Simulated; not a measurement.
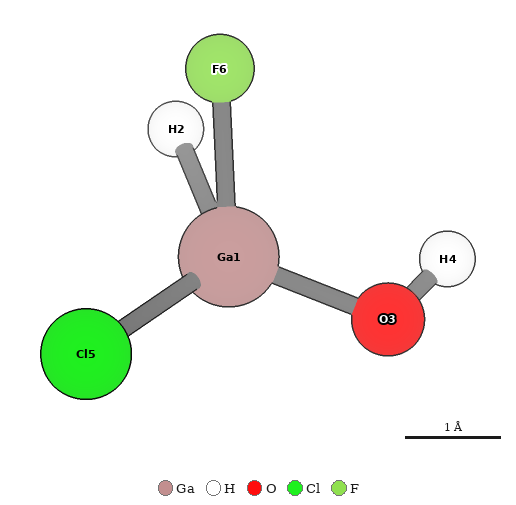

The input geometry (ball-and-stick view, seen at a tilt; atoms are numbered from 1 in the order of the input). Sticks mark near contacts.

**Molecular dynamics of GaH$_{2}$ClOF (part 1 of 3)**

System: GaH$_{2}$ClOF, multiplicity 2.
Method: UKS BLYP-D4/def2-SVP.

It belongs to a series of runs on one base structure; here: dynamics from the highest image of the converged band. Figures and captions count atoms from 1; the log counts them from 0 in places.

## Input
```yaml
crystal:
  periodic: [false, false, false]
  atoms:
    - { symbol: Ga, position_ang: [-0.080219, 0.02152, 0.120535] }
    - { symbol: H, position_ang: [0.215249, 0.732687, 1.747702] }
    - { symbol: O, position_ang: [1.258573, -0.522558, -0.960299] }
    - { symbol: H, position_ang: [2.08071, -0.696072, -0.459053] }
    - { symbol: Cl, position_ang: [-2.102796, 0.10715, -0.650827] }
    - { symbol: F, position_ang: [0.088783, -0.594628, 1.997042] }
magnetization:
  spin_polarized: true
  initial_magnetization: 1
basis:
  gaussian: { orbitals: def2-SVP }
hamiltonian:
  xc: blyp
  dispersion: d4
md:
  timestep: 0.5
  n_steps: 200
  ensemble: nve
  temperature: 300.0
  initial_velocities: maxwell_boltzmann
  seed: 6572
```

Launched with:
```bash
dft run input.yaml --threads 2 --pin off --max-ram 3072MiB --backend cpu --events-out ev --progress --plain --runs-dir out
```

## The program's output
```
Engine: dft, x86_64-unknown-linux-gnu
Functional definition: BLYP
  parameter beta = 0.0042
  parameter a = 0.04918
  parameter b = 0.132
  parameter c = 0.2533
  parameter d = 0.349
  exchange = b88_x(beta = beta)
  correlation = lyp_c(a = a, b = b, c = c, d = d)
957 factors; their error is unknown
mean field evaluation 1: about -69675.3899 eV, gradient 5.2e1 eV
mean field evaluation 2: about -69566.4753 eV, gradient 1.4e2 eV
mean field evaluation 4: about -69683.3159 eV, gradient 1.8e1 eV
mean field evaluation 8: about -69684.4817 eV, gradient 1.6e-1 eV
mean field evaluation 16: about -69684.4372 eV, gradient 2.7e-4 eV
mean field -69684.43715647 eV, -2560.8558316923 hartree, gradient 2.4e-5 eV, S^2 0.751734; 0 other end points of the search recorded, 0 dependent functions left out
the calculation of the forces begins
reference -69684.43746654 eV, -2560.8558430871 hartree; 34, 33 occupied and 54, 55 virtual orbitals, 957 factors
md step     0: t =     0.00 fs  T =   300.0 K  F+E_penalty+E_count = -69684.67785051 eV  E_kin = 0.155112 eV  conserved = -69684.52273851 eV  (30 SCF iters)
these checks for a lower state are left out or cut short: starts, cluster_reference, orbital_swaps, neighbouring_geometries, increment
957 factors; their error is unknown
mean field -69684.43679837 eV, -2560.8558185325 hartree, gradient 1.4e-5 eV, S^2 0.751775; 0 other end points of the search recorded, 0 dependent functions left out
the calculation of the forces begins
reference -69684.43710835 eV, -2560.8558299238 hartree; 34, 33 occupied and 54, 55 virtual orbitals, 957 factors
md step     1: t =     0.50 fs  T =   299.4 K  F+E_penalty+E_count = -69684.67752913 eV  E_kin = 0.154805 eV  conserved = -69684.52272433 eV  (32 SCF iters, 3 dispersion substeps)
[... from here on the SCF iterations and repeated set-up lines of each step are left out, up to the last step ...]
md step     2: t =     1.00 fs  T =   297.2 K  F+E_penalty+E_count = -69684.67639330 eV  E_kin = 0.153680 eV  conserved = -69684.52271301 eV  (32 SCF iters, 3 dispersion substeps)
md step     3: t =     1.50 fs  T =   293.8 K  F+E_penalty+E_count = -69684.67460383 eV  E_kin = 0.151896 eV  conserved = -69684.52270806 eV  (32 SCF iters, 3 dispersion substeps)
md step     4: t =     2.00 fs  T =   289.2 K  F+E_penalty+E_count = -69684.67224512 eV  E_kin = 0.149536 eV  conserved = -69684.52270916 eV  (32 SCF iters, 3 dispersion substeps)
md step     5: t =     2.50 fs  T =   283.6 K  F+E_penalty+E_count = -69684.66932777 eV  E_kin = 0.146615 eV  conserved = -69684.52271262 eV  (33 SCF iters, 3 dispersion substeps)
md step     6: t =     3.00 fs  T =   276.8 K  F+E_penalty+E_count = -69684.66584101 eV  E_kin = 0.143128 eV  conserved = -69684.52271339 eV  (33 SCF iters, 3 dispersion substeps)
md step     7: t =     3.50 fs  T =   269.1 K  F+E_penalty+E_count = -69684.66182260 eV  E_kin = 0.139115 eV  conserved = -69684.52270794 eV  (32 SCF iters, 3 dispersion substeps)
md step     8: t =     4.00 fs  T =   260.5 K  F+E_penalty+E_count = -69684.65740605 eV  E_kin = 0.134710 eV  conserved = -69684.52269582 eV  (30 SCF iters, 3 dispersion substeps)
md step     9: t =     4.50 fs  T =   251.7 K  F+E_penalty+E_count = -69684.65282038 eV  E_kin = 0.130141 eV  conserved = -69684.52267951 eV  (30 SCF iters, 3 dispersion substeps)
md step    10: t =     5.00 fs  T =   243.1 K  F+E_penalty+E_count = -69684.64834428 eV  E_kin = 0.125680 eV  conserved = -69684.52266411 eV  (31 SCF iters, 3 dispersion substeps)
md step    11: t =     5.50 fs  T =   235.1 K  F+E_penalty+E_count = -69684.64423180 eV  E_kin = 0.121578 eV  conserved = -69684.52265362 eV  (31 SCF iters, 3 dispersion substeps)
md step    12: t =     6.00 fs  T =   228.2 K  F+E_penalty+E_count = -69684.64064547 eV  E_kin = 0.117995 eV  conserved = -69684.52265062 eV  (31 SCF iters, 3 dispersion substeps)
md step    13: t =     6.50 fs  T =   222.3 K  F+E_penalty+E_count = -69684.63761766 eV  E_kin = 0.114963 eV  conserved = -69684.52265461 eV  (30 SCF iters, 3 dispersion substeps)
md step    14: t =     7.00 fs  T =   217.4 K  F+E_penalty+E_count = -69684.63505802 eV  E_kin = 0.112395 eV  conserved = -69684.52266266 eV  (31 SCF iters, 3 dispersion substeps)
md step    15: t =     7.50 fs  T =   213.0 K  F+E_penalty+E_count = -69684.63280302 eV  E_kin = 0.110133 eV  conserved = -69684.52267013 eV  (30 SCF iters, 3 dispersion substeps)
md step    16: t =     8.00 fs  T =   208.9 K  F+E_penalty+E_count = -69684.63069169 eV  E_kin = 0.108019 eV  conserved = -69684.52267261 eV  (30 SCF iters, 3 dispersion substeps)
md step    17: t =     8.50 fs  T =   205.0 K  F+E_penalty+E_count = -69684.62863823 eV  E_kin = 0.105970 eV  conserved = -69684.52266788 eV  (30 SCF iters, 3 dispersion substeps)
md step    18: t =     9.00 fs  T =   201.2 K  F+E_penalty+E_count = -69684.62667096 eV  E_kin = 0.104014 eV  conserved = -69684.52265723 eV  (30 SCF iters, 3 dispersion substeps)
md step    19: t =     9.50 fs  T =   197.8 K  F+E_penalty+E_count = -69684.62491772 eV  E_kin = 0.102273 eV  conserved = -69684.52264496 eV  (30 SCF iters, 3 dispersion substeps)
md step    20: t =    10.00 fs  T =   195.2 K  F+E_penalty+E_count = -69684.62354237 eV  E_kin = 0.100906 eV  conserved = -69684.52263679 eV  (30 SCF iters, 3 dispersion substeps)
md step    21: t =    10.50 fs  T =   193.5 K  F+E_penalty+E_count = -69684.62266115 eV  E_kin = 0.100024 eV  conserved = -69684.52263675 eV  (30 SCF iters, 3 dispersion substeps)
md step    22: t =    11.00 fs  T =   192.7 K  F+E_penalty+E_count = -69684.62228240 eV  E_kin = 0.099637 eV  conserved = -69684.52264546 eV  (31 SCF iters, 3 dispersion substeps)
md step    23: t =    11.50 fs  T =   192.7 K  F+E_penalty+E_count = -69684.62229913 eV  E_kin = 0.099640 eV  conserved = -69684.52265877 eV  (30 SCF iters, 3 dispersion substeps)
md step    24: t =    12.00 fs  T =   193.2 K  F+E_penalty+E_count = -69684.62254100 eV  E_kin = 0.099869 eV  conserved = -69684.52267166 eV  (30 SCF iters, 3 dispersion substeps)
md step    25: t =    12.50 fs  T =   193.7 K  F+E_penalty+E_count = -69684.62285034 eV  E_kin = 0.100171 eV  conserved = -69684.52267953 eV  (30 SCF iters, 3 dispersion substeps)
md step    26: t =    13.00 fs  T =   194.3 K  F+E_penalty+E_count = -69684.62314614 eV  E_kin = 0.100465 eV  conserved = -69684.52268106 eV  (30 SCF iters, 3 dispersion substeps)
md step    27: t =    13.50 fs  T =   194.9 K  F+E_penalty+E_count = -69684.62344203 eV  E_kin = 0.100764 eV  conserved = -69684.52267808 eV  (31 SCF iters, 3 dispersion substeps)
md step    28: t =    14.00 fs  T =   195.6 K  F+E_penalty+E_count = -69684.62381439 eV  E_kin = 0.101140 eV  conserved = -69684.52267458 eV  (30 SCF iters, 3 dispersion substeps)
md step    29: t =    14.50 fs  T =   196.6 K  F+E_penalty+E_count = -69684.62433827 eV  E_kin = 0.101664 eV  conserved = -69684.52267474 eV  (31 SCF iters, 3 dispersion substeps)
md step    30: t =    15.00 fs  T =   197.9 K  F+E_penalty+E_count = -69684.62502110 eV  E_kin = 0.102340 eV  conserved = -69684.52268110 eV  (31 SCF iters, 3 dispersion substeps)
md step    31: t =    15.50 fs  T =   199.3 K  F+E_penalty+E_count = -69684.62576330 eV  E_kin = 0.103070 eV  conserved = -69684.52269346 eV  (31 SCF iters, 3 dispersion substeps)
md step    32: t =    16.00 fs  T =   200.5 K  F+E_penalty+E_count = -69684.62636315 eV  E_kin = 0.103654 eV  conserved = -69684.52270869 eV  (30 SCF iters, 3 dispersion substeps)
md step    33: t =    16.50 fs  T =   200.8 K  F+E_penalty+E_count = -69684.62656747 eV  E_kin = 0.103846 eV  conserved = -69684.52272182 eV  (29 SCF iters, 3 dispersion substeps)
md step    34: t =    17.00 fs  T =   200.0 K  F+E_penalty+E_count = -69684.62615208 eV  E_kin = 0.103425 eV  conserved = -69684.52272753 eV  (29 SCF iters, 3 dispersion substeps)
md step    35: t =    17.50 fs  T =   197.8 K  F+E_penalty+E_count = -69684.62500484 eV  E_kin = 0.102282 eV  conserved = -69684.52272300 eV  (30 SCF iters, 3 dispersion substeps)
md step    36: t =    18.00 fs  T =   194.3 K  F+E_penalty+E_count = -69684.62317555 eV  E_kin = 0.100467 eV  conserved = -69684.52270829 eV  (30 SCF iters, 3 dispersion substeps)
md step    37: t =    18.50 fs  T =   189.9 K  F+E_penalty+E_count = -69684.62087275 eV  E_kin = 0.098185 eV  conserved = -69684.52268786 eV  (30 SCF iters, 3 dispersion substeps)
md step    38: t =    19.00 fs  T =   185.2 K  F+E_penalty+E_count = -69684.61840140 eV  E_kin = 0.095734 eV  conserved = -69684.52266757 eV  (32 SCF iters, 3 dispersion substeps)
md step    39: t =    19.50 fs  T =   180.7 K  F+E_penalty+E_count = -69684.61607193 eV  E_kin = 0.093419 eV  conserved = -69684.52265257 eV  (60 SCF iters, 3 dispersion substeps)
md step    40: t =    20.00 fs  T =   176.9 K  F+E_penalty+E_count = -69684.61412132 eV  E_kin = 0.091477 eV  conserved = -69684.52264470 eV  (31 SCF iters, 3 dispersion substeps)
md step    41: t =    20.50 fs  T =   174.1 K  F+E_penalty+E_count = -69684.61268399 eV  E_kin = 0.090042 eV  conserved = -69684.52264195 eV  (31 SCF iters, 3 dispersion substeps)
md step    42: t =    21.00 fs  T =   172.5 K  F+E_penalty+E_count = -69684.61182092 eV  E_kin = 0.089181 eV  conserved = -69684.52264006 eV  (31 SCF iters, 3 dispersion substeps)
md step    43: t =    21.50 fs  T =   172.0 K  F+E_penalty+E_count = -69684.61158264 eV  E_kin = 0.088947 eV  conserved = -69684.52263553 eV  (31 SCF iters, 3 dispersion substeps)
md step    44: t =    22.00 fs  T =   173.0 K  F+E_penalty+E_count = -69684.61206339 eV  E_kin = 0.089436 eV  conserved = -69684.52262695 eV  (32 SCF iters, 3 dispersion substeps)
md step    45: t =    22.50 fs  T =   175.6 K  F+E_penalty+E_count = -69684.61341601 eV  E_kin = 0.090799 eV  conserved = -69684.52261677 eV  (31 SCF iters, 3 dispersion substeps)
md step    46: t =    23.00 fs  T =   180.3 K  F+E_penalty+E_count = -69684.61581487 eV  E_kin = 0.093205 eV  conserved = -69684.52260944 eV  (32 SCF iters, 3 dispersion substeps)
md step    47: t =    23.50 fs  T =   187.2 K  F+E_penalty+E_count = -69684.61938650 eV  E_kin = 0.096777 eV  conserved = -69684.52260932 eV  (31 SCF iters, 3 dispersion substeps)
md step    48: t =    24.00 fs  T =   196.3 K  F+E_penalty+E_count = -69684.62413876 eV  E_kin = 0.101520 eV  conserved = -69684.52261913 eV  (32 SCF iters, 3 dispersion substeps)
md step    49: t =    24.50 fs  T =   207.5 K  F+E_penalty+E_count = -69684.62991826 eV  E_kin = 0.107280 eV  conserved = -69684.52263849 eV  (32 SCF iters, 3 dispersion substeps)
md step    50: t =    25.00 fs  T =   220.0 K  F+E_penalty+E_count = -69684.63641642 eV  E_kin = 0.113753 eV  conserved = -69684.52266382 eV  (32 SCF iters, 3 dispersion substeps)
md step    51: t =    25.50 fs  T =   233.1 K  F+E_penalty+E_count = -69684.64322588 eV  E_kin = 0.120537 eV  conserved = -69684.52268937 eV  (32 SCF iters, 3 dispersion substeps)
md step    52: t =    26.00 fs  T =   246.1 K  F+E_penalty+E_count = -69684.64993150 eV  E_kin = 0.127222 eV  conserved = -69684.52270909 eV  (32 SCF iters, 3 dispersion substeps)
md step    53: t =    26.50 fs  T =   258.2 K  F+E_penalty+E_count = -69684.65620605 eV  E_kin = 0.133487 eV  conserved = -69684.52271889 eV  (31 SCF iters, 3 dispersion substeps)
md step    54: t =    27.00 fs  T =   269.1 K  F+E_penalty+E_count = -69684.66187486 eV  E_kin = 0.139156 eV  conserved = -69684.52271839 eV  (32 SCF iters, 3 dispersion substeps)
md step    55: t =    27.50 fs  T =   278.9 K  F+E_penalty+E_count = -69684.66692344 eV  E_kin = 0.144212 eV  conserved = -69684.52271159 eV  (31 SCF iters, 3 dispersion substeps)
md step    56: t =    28.00 fs  T =   287.7 K  F+E_penalty+E_count = -69684.67144203 eV  E_kin = 0.148738 eV  conserved = -69684.52270400 eV  (31 SCF iters, 3 dispersion substeps)
md step    57: t =    28.50 fs  T =   295.6 K  F+E_penalty+E_count = -69684.67553756 eV  E_kin = 0.152837 eV  conserved = -69684.52270073 eV  (30 SCF iters, 3 dispersion substeps)
md step    58: t =    29.00 fs  T =   302.8 K  F+E_penalty+E_count = -69684.67925540 eV  E_kin = 0.156551 eV  conserved = -69684.52270393 eV  (31 SCF iters, 3 dispersion substeps)
md step    59: t =    29.50 fs  T =   309.1 K  F+E_penalty+E_count = -69684.68255132 eV  E_kin = 0.159841 eV  conserved = -69684.52271061 eV  (31 SCF iters, 3 dispersion substeps)
md step    60: t =    30.00 fs  T =   314.5 K  F+E_penalty+E_count = -69684.68533062 eV  E_kin = 0.162615 eV  conserved = -69684.52271594 eV  (31 SCF iters, 3 dispersion substeps)
md step    61: t =    30.50 fs  T =   318.8 K  F+E_penalty+E_count = -69684.68752382 eV  E_kin = 0.164809 eV  conserved = -69684.52271516 eV  (31 SCF iters, 3 dispersion substeps)
md step    62: t =    31.00 fs  T =   321.9 K  F+E_penalty+E_count = -69684.68915839 eV  E_kin = 0.166452 eV  conserved = -69684.52270641 eV  (31 SCF iters, 3 dispersion substeps)
md step    63: t =    31.50 fs  T =   324.3 K  F+E_penalty+E_count = -69684.69038586 eV  E_kin = 0.167694 eV  conserved = -69684.52269151 eV  (31 SCF iters, 3 dispersion substeps)
md step    64: t =    32.00 fs  T =   326.4 K  F+E_penalty+E_count = -69684.69145170 eV  E_kin = 0.168777 eV  conserved = -69684.52267509 eV  (31 SCF iters, 3 dispersion substeps)
md step    65: t =    32.50 fs  T =   328.7 K  F+E_penalty+E_count = -69684.69262258 eV  E_kin = 0.169960 eV  conserved = -69684.52266230 eV  (31 SCF iters, 3 dispersion substeps)
md step    66: t =    33.00 fs  T =   331.6 K  F+E_penalty+E_count = -69684.69410380 eV  E_kin = 0.171447 eV  conserved = -69684.52265690 eV  (31 SCF iters, 3 dispersion substeps)
md step    67: t =    33.50 fs  T =   335.2 K  F+E_penalty+E_count = -69684.69597942 eV  E_kin = 0.173320 eV  conserved = -69684.52265989 eV  (31 SCF iters, 3 dispersion substeps)
md step    68: t =    34.00 fs  T =   339.5 K  F+E_penalty+E_count = -69684.69819812 eV  E_kin = 0.175529 eV  conserved = -69684.52266871 eV  (32 SCF iters, 3 dispersion substeps)
md step    69: t =    34.50 fs  T =   344.1 K  F+E_penalty+E_count = -69684.70061097 eV  E_kin = 0.177932 eV  conserved = -69684.52267849 eV  (32 SCF iters, 3 dispersion substeps)
md step    70: t =    35.00 fs  T =   348.8 K  F+E_penalty+E_count = -69684.70304694 eV  E_kin = 0.180362 eV  conserved = -69684.52268469 eV  (33 SCF iters, 3 dispersion substeps)
md step    71: t =    35.50 fs  T =   353.4 K  F+E_penalty+E_count = -69684.70539367 eV  E_kin = 0.182710 eV  conserved = -69684.52268371 eV  (32 SCF iters, 3 dispersion substeps)
md step    72: t =    36.00 fs  T =   357.8 K  F+E_penalty+E_count = -69684.70765281 eV  E_kin = 0.184977 eV  conserved = -69684.52267546 eV  (32 SCF iters, 3 dispersion substeps)
md step    73: t =    36.50 fs  T =   362.2 K  F+E_penalty+E_count = -69684.70993919 eV  E_kin = 0.187275 eV  conserved = -69684.52266404 eV  (31 SCF iters, 3 dispersion substeps)
md step    74: t =    37.00 fs  T =   367.0 K  F+E_penalty+E_count = -69684.71242012 eV  E_kin = 0.189765 eV  conserved = -69684.52265542 eV  (31 SCF iters, 3 dispersion substeps)
md step    75: t =    37.50 fs  T =   372.4 K  F+E_penalty+E_count = -69684.71522413 eV  E_kin = 0.192570 eV  conserved = -69684.52265449 eV  (32 SCF iters, 3 dispersion substeps)
md step    76: t =    38.00 fs  T =   378.5 K  F+E_penalty+E_count = -69684.71836578 eV  E_kin = 0.195703 eV  conserved = -69684.52266251 eV  (32 SCF iters, 3 dispersion substeps)
md step    77: t =    38.50 fs  T =   385.0 K  F+E_penalty+E_count = -69684.72172788 eV  E_kin = 0.199052 eV  conserved = -69684.52267592 eV  (32 SCF iters, 3 dispersion substeps)
md step    78: t =    39.00 fs  T =   391.5 K  F+E_penalty+E_count = -69684.72511307 eV  E_kin = 0.202424 eV  conserved = -69684.52268887 eV  (86 SCF iters, 3 dispersion substeps)
md step    79: t =    39.50 fs  T =   397.7 K  F+E_penalty+E_count = -69684.72833433 eV  E_kin = 0.205639 eV  conserved = -69684.52269580 eV  (32 SCF iters, 3 dispersion substeps)
md step    80: t =    40.00 fs  T =   403.5 K  F+E_penalty+E_count = -69684.73129867 eV  E_kin = 0.208604 eV  conserved = -69684.52269446 eV  (32 SCF iters, 3 dispersion substeps)
md step    81: t =    40.50 fs  T =   408.8 K  F+E_penalty+E_count = -69684.73404178 eV  E_kin = 0.211355 eV  conserved = -69684.52268653 eV  (32 SCF iters, 3 dispersion substeps)
md step    82: t =    41.00 fs  T =   413.9 K  F+E_penalty+E_count = -69684.73670262 eV  E_kin = 0.214026 eV  conserved = -69684.52267682 eV  (32 SCF iters, 3 dispersion substeps)
md step    83: t =    41.50 fs  T =   419.3 K  F+E_penalty+E_count = -69684.73945193 eV  E_kin = 0.216782 eV  conserved = -69684.52266953 eV  (32 SCF iters, 3 dispersion substeps)
md step    84: t =    42.00 fs  T =   425.0 K  F+E_penalty+E_count = -69684.74241499 eV  E_kin = 0.219746 eV  conserved = -69684.52266865 eV  (33 SCF iters, 3 dispersion substeps)
md step    85: t =    42.50 fs  T =   431.2 K  F+E_penalty+E_count = -69684.74561404 eV  E_kin = 0.222939 eV  conserved = -69684.52267478 eV  (32 SCF iters, 3 dispersion substeps)
md step    86: t =    43.00 fs  T =   437.6 K  F+E_penalty+E_count = -69684.74895936 eV  E_kin = 0.226274 eV  conserved = -69684.52268533 eV  (33 SCF iters, 3 dispersion substeps)
md step    87: t =    43.50 fs  T =   444.1 K  F+E_penalty+E_count = -69684.75229028 eV  E_kin = 0.229595 eV  conserved = -69684.52269549 eV  (32 SCF iters, 3 dispersion substeps)
md step    88: t =    44.00 fs  T =   450.2 K  F+E_penalty+E_count = -69684.75545081 eV  E_kin = 0.232751 eV  conserved = -69684.52270020 eV  (32 SCF iters, 3 dispersion substeps)
md step    89: t =    44.50 fs  T =   455.8 K  F+E_penalty+E_count = -69684.75836910 eV  E_kin = 0.235673 eV  conserved = -69684.52269650 eV  (32 SCF iters, 3 dispersion substeps)
md step    90: t =    45.00 fs  T =   461.1 K  F+E_penalty+E_count = -69684.76110434 eV  E_kin = 0.238419 eV  conserved = -69684.52268510 eV  (33 SCF iters, 3 dispersion substeps)
md step    91: t =    45.50 fs  T =   466.4 K  F+E_penalty+E_count = -69684.76383598 eV  E_kin = 0.241166 eV  conserved = -69684.52267045 eV  (32 SCF iters, 3 dispersion substeps)
md step    92: t =    46.00 fs  T =   472.2 K  F+E_penalty+E_count = -69684.76679531 eV  E_kin = 0.244136 eV  conserved = -69684.52265884 eV  (33 SCF iters, 3 dispersion substeps)
md step    93: t =    46.50 fs  T =   478.7 K  F+E_penalty+E_count = -69684.77017060 eV  E_kin = 0.247516 eV  conserved = -69684.52265502 eV  (33 SCF iters, 3 dispersion substeps)
md step    94: t =    47.00 fs  T =   486.2 K  F+E_penalty+E_count = -69684.77403476 eV  E_kin = 0.251375 eV  conserved = -69684.52265950 eV  (32 SCF iters, 3 dispersion substeps)
md step    95: t =    47.50 fs  T =   494.5 K  F+E_penalty+E_count = -69684.77833563 eV  E_kin = 0.255667 eV  conserved = -69684.52266883 eV  (33 SCF iters, 3 dispersion substeps)
md step    96: t =    48.00 fs  T =   503.4 K  F+E_penalty+E_count = -69684.78295195 eV  E_kin = 0.260275 eV  conserved = -69684.52267720 eV  (33 SCF iters, 3 dispersion substeps)
md step    97: t =    48.50 fs  T =   512.7 K  F+E_penalty+E_count = -69684.78778360 eV  E_kin = 0.265105 eV  conserved = -69684.52267893 eV  (33 SCF iters, 3 dispersion substeps)
md step    98: t =    49.00 fs  T =   522.5 K  F+E_penalty+E_count = -69684.79282946 eV  E_kin = 0.270157 eV  conserved = -69684.52267270 eV  (33 SCF iters, 3 dispersion substeps)
md step    99: t =    49.50 fs  T =   532.9 K  F+E_penalty+E_count = -69684.79821029 eV  E_kin = 0.275549 eV  conserved = -69684.52266082 eV  (33 SCF iters, 3 dispersion substeps)
md step   100: t =    50.00 fs  T =   544.4 K  F+E_penalty+E_count = -69684.80413225 eV  E_kin = 0.281484 eV  conserved = -69684.52264814 eV  (33 SCF iters, 3 dispersion substeps)
md step   101: t =    50.50 fs  T =   557.3 K  F+E_penalty+E_count = -69684.81081004 eV  E_kin = 0.288170 eV  conserved = -69684.52263999 eV  (34 SCF iters, 3 dispersion substeps)
md step   102: t =    51.00 fs  T =   572.0 K  F+E_penalty+E_count = -69684.81838393 eV  E_kin = 0.295744 eV  conserved = -69684.52263952 eV  (34 SCF iters, 3 dispersion substeps)
```

Run time: the BLYP-D4/def2-SVP dynamics run behind this (6 atoms in its input) took 2.8 min of wall time on 2 threads of AMD EPYC 9R45 (Zen 5), with a peak memory of 0.18 GiB. The host was shared, so the time is rough. The program was a development build.
